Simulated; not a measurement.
# LaScSeO2 (built on the sites of a database entry of La2SeO2): phonon inputs changed

Aim: a phonon run on LaScSeO2 (built on the sites of a database entry of La2SeO2) at the usual settings, then tests of other inputs against it.

Method: DFT PBEsol, scalar-relativistic, plane waves, PAW.

The structure was built from a prototype and need not be the compound's stable phase.

### 1. Set-up

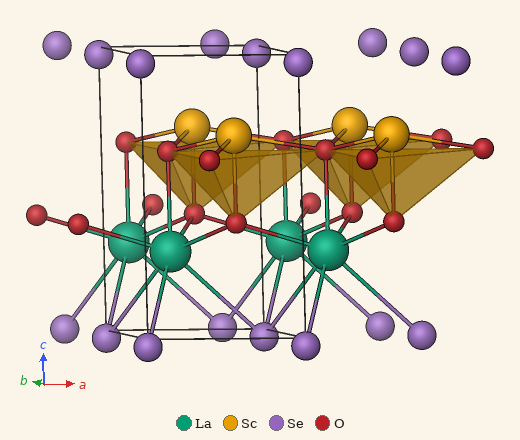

The cell as given, slightly off an axis (lanthanum teal, scandium orange, selenium purple, oxygen red). 2×2×1 cells are drawn. Bonds to atoms that aren't drawn are left out. Some periodic images of atoms are drawn too.

### 2. Modes at Γ

The cell comes from relaxations at this level that are not shown. The zone centre comes first: it holds the modes that light can see, as far as symmetry allows. The response to a homogeneous field gives the Born charges and the dielectric tensor.

Input file input.yaml:

```yaml
crystal:
  lattice:
    - [3.8458444813, 0.0, 0.0]
    - [-1.9229222406, 3.3305990198, 0.0]
    - [0.0, 0.0, 6.68445211]
  atoms:
    - { symbol: La, position: [0.3333333333, 0.6666666667, 0.2868070165] }
    - { symbol: Sc, position: [0.6666666667, 0.3333333333, 0.7041988796] }
    - { symbol: Se, position: [0.0, 0.0, -0.0278267783] }
    - { symbol: O, position: [0.3333333333, 0.6666666667, 0.6401389481] }
    - { symbol: O, position: [0.6666666667, 0.3333333333, 0.3966819341] }
kpoints:
  mp_grid: { grid: [9, 9, 4] }
hamiltonian:
  xc: pbesol
scf:
  occupations: { method: fixed }
output:
  eigenvalues: true
phonons:
  method: dfpt
  dielectric: true
  rigid_motions: translations
```

Launch:

```
dft run input.yaml --threads 8 --pin off --max-ram 14336MiB --backend cpu --events-out ev --progress --plain --runs-dir out
```

Numbers of over 12 decimals in the logs are rounded to 6 here.

Output:

```text
Engine: dft, aarch64-unknown-linux-gnu
Pseudopotentials: kind: paw
Pseudopotential: La, paw, valence charge 11, recommended cutoff 420 eV (normal), La.paw
Pseudopotential: Sc, paw, valence charge 11, recommended cutoff 420 eV (normal), Sc.paw
Pseudopotential: Se, paw, valence charge 16, recommended cutoff 420 eV (normal), Se.paw
Pseudopotential: O, paw, valence charge 6, recommended cutoff 420 eV (normal), O.paw
Functional definition: PBEsol
  exchange = pbesol_x
  correlation = pbesol_c
Crystal: 5 atoms, lattice volume = 85.621 Å³
Basis set: ecut = 420 eV, 1643 PW (Γ), exchange–correlation on 54×54×90 points (8 copies of the dense FFT grid, shifted against one another)
Bands: 30, of which v1, the nominal top of the filled ones, is band 25 counted from 1 (24 counted from 0)
Symmetry: 6 space group operations
k-points: 95 of 324 (irreducible under 2 space group operations, time reversal used)
Non-local potential: La, projectors of the file, l = 0: 3, l = 1: 2, l = 2: 2, l = 3: 3
Non-local potential: Sc, projectors of the file, l = 0: 3, l = 1: 2, l = 2: 3, l = 3: 1
Non-local potential: Se, projectors of the file, l = 0: 2, l = 1: 2, l = 2: 3, l = 3: 1
Non-local potential: O, projectors of the file, l = 0: 2, l = 1: 2, l = 2: 1
PAW form: soft (Blöchl's): semilocal exchange-correlation on the pseudo side does not see the compensation charge
PAW frozen core: La, regenerated for the run's functional, and the local potential with it (the file was generated under x = pbe(κ = 0.804, μ = 0.219515), c = pbe(β = 0.066725))
PAW frozen core: Sc, regenerated for the run's functional, and the local potential with it (the file was generated under x = pbe(κ = 0.804, μ = 0.219515), c = pbe(β = 0.066725))
PAW frozen core: Se, regenerated for the run's functional, and the local potential with it (the file was generated under x = pbe(κ = 0.804, μ = 0.219515), c = pbe(β = 0.066725))
PAW frozen core: O, regenerated for the run's functional, and the local potential with it (the file was generated under x = pbe(κ = 0.804, μ = 0.219515), c = pbe(β = 0.066725))
PAW one-centre angular grid: La, 590 points (default); XC on 64 Gauss nodes
PAW one-centre angular grid: Sc, 590 points (default); XC on 64 Gauss nodes
PAW one-centre angular grid: Se, 590 points (default); XC on 64 Gauss nodes
PAW one-centre angular grid: O, 110 points (default); XC on 64 Gauss nodes
Initial density: superposition of atomic densities (neutral atoms: chi_scale 0, normalization atom), corrected by the library's trained network
Initial wavefunctions: pseudopotential atomic-orbital guess
Functional: x = pbesol(κ = 0.804, μ = 0.123457), c = pbesol(β = 0.046)
SCF iter   1: F=—  HF=-14828.253804 eV  |F-HF|=—  |Δ(HF+E_count)|=         —  Δρ=1.20e-2  dr2=1.14e-1  ethr=1.77e-3  ⟨swp⟩=4.2  Hψ=10059  notcnv=0  defer=255
preconditioner: auto → Resta (q_TF=auto, 2.494 Å⁻¹)  ε∞=5.1  [insulator: Δε(μ)=1.917 eV  Ē_g=10.819 eV  n_scr=22 (ndim 8)  ℏωp=22.0 eV  f_vac=0.018  ε∞_Penn≈5.1]
SCF iter   2: F=—  HF=-14828.233492 eV  |F-HF|=—  |Δ(HF+E_count)|=   2.03e-2  Δρ=4.59e-3  dr2=1.45e-2  ethr=2.29e-4  ⟨swp⟩=3.0  Hψ=5391  notcnv=0  defer=279
SCF iter   3: F=—  HF=-14828.231048 eV  |F-HF|=—  |Δ(HF+E_count)|=   2.44e-3  Δρ=1.51e-3  dr2=1.61e-3  ethr=2.89e-5  ⟨swp⟩=2.9  Hψ=4429  notcnv=0  defer=282
SCF iter   4: F=—  HF=-14828.231279 eV  |F-HF|=—  |Δ(HF+E_count)|=   2.32e-4  Δρ=6.53e-4  dr2=3.65e-4  ethr=3.22e-6  ⟨swp⟩=2.1  Hψ=4944  notcnv=0  defer=282
SCF iter   5: F=—  HF=-14828.231240 eV  |F-HF|=—  |Δ(HF+E_count)|=   3.90e-5  Δρ=2.04e-4  dr2=3.53e-5  ethr=7.30e-7  ⟨swp⟩=2.0  Hψ=4186  notcnv=0  defer=240
SCF iter   6: F=—  HF=-14828.231245 eV  |F-HF|=—  |Δ(HF+E_count)|=   4.73e-6  Δρ=4.94e-5  dr2=2.62e-6  ethr=7.07e-8  ⟨swp⟩=2.0  Hψ=4346  notcnv=0  defer=171
SCF iter   7: F=—  HF=-14828.231249 eV  |F-HF|=—  |Δ(HF+E_count)|=   4.27e-6  Δρ=1.45e-5  dr2=2.12e-7  ethr=5.24e-9  ⟨swp⟩=2.0  Hψ=4216  notcnv=0  defer=144
SCF iter   8: F=—  HF=-14828.231249 eV  |F-HF|=—  |Δ(HF+E_count)|=   8.98e-8  Δρ=4.04e-6  dr2=1.93e-8  ethr=4.24e-10  ⟨swp⟩=2.0  Hψ=5073  notcnv=0  defer=144
SCF iter   9: F=—  HF=-14828.231249 eV  |F-HF|=—  |Δ(HF+E_count)|=   5.41e-9  Δρ=1.28e-6  dr2=1.37e-9  ethr=3.87e-11  ⟨swp⟩=2.0  Hψ=5035  notcnv=0  defer=144
SCF iter  10: F=—  HF=-14828.231249 eV  |F-HF|=—  |Δ(HF+E_count)|=  8.13e-10  Δρ=4.00e-7  dr2=2.61e-10  ethr=2.74e-12  ⟨swp⟩=2.0  Hψ=5038  notcnv=0  defer=144
SCF iter  11: F=-14828.231249 eV  HF=-14828.231249 eV  |F-HF|=3.64e-12  |Δ(HF+E_count)|=  3.09e-11  Δρ=1.50e-7  dr2=2.23e-11  ethr=1.00e-12  ⟨swp⟩=15.2  Hψ=18725  notcnv=0
SCF 1 converged in 11 iterations: F = -14828.231249 eV  dr2 = 2.23e-11
  greatest PAW one-centre occupation: 1.000 electrons in one spin orbital (limit 2), on the Se atom at site 2 (counted from 0), in its partial waves of l = 2
NSCF: frozen V_eff on 4 k-points
DFPT response loops at Γ: preconditioner auto → Resta (q_TF=auto, 2.494 Å⁻¹)  ε∞=5.6 (no band partly filled); β = 1.00, the filter's whole step (`scf.mixing.beta` (0.50) is not read by the response loops at its default; to damp them type it under 1.00, their step now; it binds the ground state too); Broyden in place of MSR1
── the response to a field inside a basis, on 10×10×4 k-points: an SCF that follows is theirs, and a resumed run solves both again ──
Bands: 26, of which v1, the nominal top of the filled ones, is band 25 counted from 1 (24 counted from 0)
k-points: 110 of 400 (irreducible under 2 space group operations, time reversal used)
Initial density: handed on by an earlier stage of this run
Initial wavefunctions: pseudopotential atomic-orbital guess (no wavefunctions were taken with the density)
Eigensolver: Dense (110 Hₖ)
SCF iter   1: F=—  HF=-14828.215261 eV  |F-HF|=—  |Δ(HF+E_count)|=         —  Δρ=3.15e-4  dr2=1.84e-5  ethr=1.00e-1
preconditioner: auto → Resta (q_TF=auto, 2.494 Å⁻¹)  ε∞=5.7  [insulator: Δε(μ)=2.022 eV  Ē_g=10.127 eV  n_scr=22 (ndim 8)  ℏωp=22.0 eV  f_vac=0.018  ε∞_Penn≈5.7]
SCF iter   2: F=—  HF=-14828.215262 eV  |F-HF|=—  |Δ(HF+E_count)|=   1.23e-6  Δρ=1.39e-4  dr2=8.06e-6  ethr=3.69e-8
SCF iter   3: F=—  HF=-14828.215263 eV  |F-HF|=—  |Δ(HF+E_count)|=   6.65e-7  Δρ=7.44e-5  dr2=1.08e-6  ethr=1.61e-8
SCF iter   4: F=-14828.215263 eV  HF=-14828.215263 eV  |F-HF|=5.04e-8  |Δ(HF+E_count)|=   3.32e-7  Δρ=1.02e-5  dr2=7.81e-8  ethr=2.15e-9
SCF 1 converged in 4 iterations: F = -14828.215263 eV  dr2 = 7.81e-8
DFPT response loops at Γ: preconditioner auto → Resta (q_TF=auto, 2.494 Å⁻¹)  ε∞=5.4 (no band partly filled); β = 1.00, the filter's whole step (`scf.mixing.beta` (0.50) is not read by the response loops at its default; to damp them type it under 1.00, their step now; it binds the ground state too); Broyden in place of MSR1
SCF converged after 11 iterations
Free energy (F): -14828.231249 eV
Harris-Foulkes:  -14828.231249 eV  (|F-HF|=3.64e-12)
Internal energy: -14828.231249 eV  (E = F + TS)
E sigma→0 (E₀):  -14828.231249 eV
Fermi energy:    10.335299 eV
--- Per-component energies (eV) ---
  E_band       = -496.474781
  E_kinetic    = 926.684178
  E_local      = -4091.781141  (includes V_loc(G=0)·N_el)
  E_nonlocal   = -319.075149
  E_hartree    = 1793.116879
  E_xc         = -495.307029
  E_vxc        = -566.906368  (∫ρ·V_xc dr)
  E_paw        = -8431.721152  (= ΣΔE_a)
  E_vpaw       = -31.634413  (= ΣTr[D̂ρ^β])
  E_aug_tail   = 0.004270  (compensation charges beyond the density's cutoff)
  E_ewald      = -4211.529666
  E_core_change = 1.377561  (= ΣΔE_core)
  E_smearing   = -0.000000  (= −TS)
  E_closure    = 0.000000  (closes the sum)
  Σ components = -14828.231249   (vs F -14828.231249, Δ=0.00e0)
--- Band table (eV; the first three rows and the last of 95) ---
  k-point 0: bands = [... 21 lower, 7.1261, 9.7781, 10.2332, 10.2332, 12.4278, 13.3229, 13.3229, 14.2219, ... 1 higher]
  k-point 1: bands = [... 21 lower, 7.4464, 9.3854, 10.2823, 10.2823, 12.6019, 13.3105, 13.3105, 13.8910, ... 1 higher]
  k-point 2: bands = [... 21 lower, 7.9743, 8.8280, 10.3353, 10.3353, 12.8559, 13.2755, 13.2755, 13.5749, ... 1 higher]
  k-point 94: bands = [... 21 lower, 7.9756, 8.6394, 9.1476, 9.7655, 13.0619, 13.3108, 13.7109, 14.0522, ... 1 higher]
--- Phonons (Γ-DFPT): 10 representative perturbations + reference, on 95 of 324 k-points (Σ response iterations 38) ---
  k mesh reduced under 2 symmetry operations, with k and −k counted as one. Each operation leaves every solved perturbation unchanged. A smaller set is not considered because the run solves the response to a homogeneous field
  ASR residual: 2.200e-4 → 0.000e0 eV/Å²; symmetrization residual: 3.274e-6 eV/Å²
  ASR residual per site (eV/Å²): 1.40e-5 1.77e-4 3.66e-5 8.12e-5 2.20e-4
  Γ frequencies (cm⁻¹): 0.00 0.00 0.00 124.62 124.62 147.65 147.65 171.78 241.05 241.05 287.23 406.46 406.46 437.48 454.04
  ε∞ (high-frequency dielectric tensor):
        6.453595    -0.000000     0.000000
       -0.000000     6.453595    -0.000000
        0.000000    -0.000000     6.636065
  ε⁰ (static dielectric tensor: ions relaxed, cell fixed):
       23.695435     0.000000     0.000000
        0.000000    23.695435    -0.000000
        0.000000    -0.000000    17.633876
  ε⁰ − ε∞ (ionic part):
       17.241840     0.000000     0.000000
        0.000000    17.241840    -0.000000
        0.000000    -0.000000    10.997811
  softest optical mode at Γ: 124.62 cm⁻¹; the repairs (sum rule, projections) moved no ω² at Γ by more than (2.14 cm⁻¹)²
  Born effective charges Z* (e; rows j = field, columns β = displacement):
    site 0:
         3.92256   -0.00000    0.00000
        -0.00000    3.92256   -0.00000
         0.00000   -0.00000    4.75521
    site 1:
         3.72327    0.00000    0.00000
         0.00000    3.72327   -0.00000
         0.00000   -0.00000    4.16155
    site 2:
        -2.13165    0.00000   -0.00000
         0.00000   -2.13165    0.00000
        -0.00000    0.00000   -2.48598
    site 3:
        -2.69002    0.00000   -0.00000
         0.00000   -2.69002    0.00000
        -0.00000    0.00000   -3.07931
    site 4:
        -2.82415   -0.00000   -0.00000
        -0.00000   -2.82415    0.00000
        -0.00000    0.00000   -3.35147
  Z* charge neutrality: 3.927e-3 e pre-enforcement
  solved inside a basis spanned on kpoints, on 10×10×4 k-points, its susceptibility summed on 12×12×6: ε∞ is read to err by 2.0e-2, Z* by 1.9e-2 e (field_mesh: kpoints solves on kpoints); Z* is corrected for what the basis lacks
  optical modes at Γ without the LO–TO term, one row a degenerate level:
      ω (cm⁻¹)  modes    IR ((D/Å)²/amu)
        124.62      2             0.0135
        147.65      2            14.7163
        171.78      1             7.7073
        241.05      2            35.7477
        287.23      1             0.0007
        406.46      2            15.3888
        437.48      1             7.2041
        454.04      1            29.4073
  optical modes at Γ + LO–TO along q̂ = [1.0000, 0.0000, 0.0000]:
      ω (cm⁻¹)  modes    IR ((D/Å)²/amu)
        124.62      1             0.0068
        124.64      1             0.0001
        147.65      1             7.3581
        171.78      1             7.7073
        172.07      1             0.4687
        241.05      1            17.8739
        287.23      1             0.0007
        336.14      1             6.9624
[...]
optical modes at Γ + LO–TO along q̂ = [0.0000, 1.0000, 0.0000]:
      ω (cm⁻¹)  modes    IR ((D/Å)²/amu)
[...]
406.46      1             7.6944
        437.48      1             7.2041
        454.04      1            29.4073
        479.20      1            25.5019
  optical modes at Γ + LO–TO along q̂ = [0.0000, 0.0000, 1.0000]:
      ω (cm⁻¹)  modes    IR ((D/Å)²/amu)
        124.62      2             0.0135
        147.65      2            14.7163
        212.09      1             2.1085
        241.05      2            35.7477
        287.23      1             0.0003
        406.46      2            15.3888
        440.57      1             0.0599
        595.26      1            42.1506
```

The job ended after 2.6 min (8 threads of Arm Neoverse N1, shared host; peak memory 1.6 GiB).

This step gave:

```
gap on the k-mesh                                       : 1.940 eV
volume per atom                                         : 17.12 Å³
sum-rule residual before enforcement                    : 2.20e-4 eV/Å²
miss of the charge sum rule                             : 0.003927 e
estimated error of the dielectric tensor                : 0.01968
estimated error of the Born charges                     : 0.01860 e
point group                                             : 3m
highest optical mode at the zone centre (no LO-TO term) : 454.0 cm⁻¹
lowest optical zone-centre mode                         : 124.6 cm⁻¹
mean high-frequency dielectric constant                 : 6.514
largest Born charge (third of the trace)                : 4.200 e
mean static dielectric constant                         : 21.67
top of the zone-centre spectrum with the field          : 595.3 cm⁻¹
```

Without the LO-TO term. Patterns of degenerate modes are one choice out of their space. Modes at Γ, with each element's share of the kinetic energy:

```csv
mode,frequency (cm⁻¹),symmetry,La %,Sc %,Se %,O %
1,0.0,acoustic,47,15,27,11
2,0.0,acoustic,47,15,27,11
3,0.0,acoustic,47,15,27,11
4,124.6,E,44,27,28,1
5,124.6,E,44,27,28,1
6,147.7,E,0,56,43,0
7,147.7,E,0,56,43,0
8,171.8,A1,31,2,67,0
9,241.1,E,6,1,2,92
10,241.1,E,6,1,2,92
11,287.2,A1,21,63,4,13
12,406.5,E,3,0,0,96
13,406.5,E,3,0,0,96
14,437.5,A1,0,9,1,90
15,454.0,A1,1,11,2,87
```

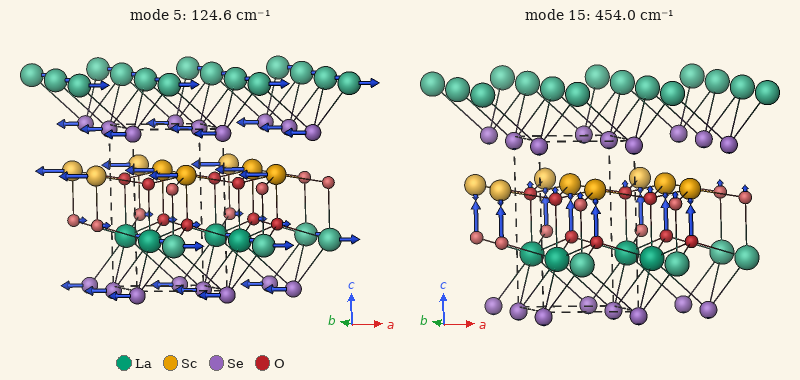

Displacement patterns of modes 5 and 15 at Γ; arrows are exaggerated. 2×2×1 cells are drawn. Some periodic images of atoms are drawn too.

Before it was imposed, the acoustic sum rule was missed by 2.2e-4 eV/Å² and the charge sum rule by 0.0039 e. Small misses are needed for a sound result but don't prove that mesh and cutoff are converged. The lowest optical mode is real, 125 cm⁻¹.

[end of part 1 of 3]

[Logs are printed without paths, hosts, clocks, repeated set-up lines and the standing remarks that a program may print on its own settings, such as how far it seeks lower states.]

[Hosts, paths, dates, database ids (printed as entryN), source tags and the programs' standing remarks are cut or masked in the printed files.]
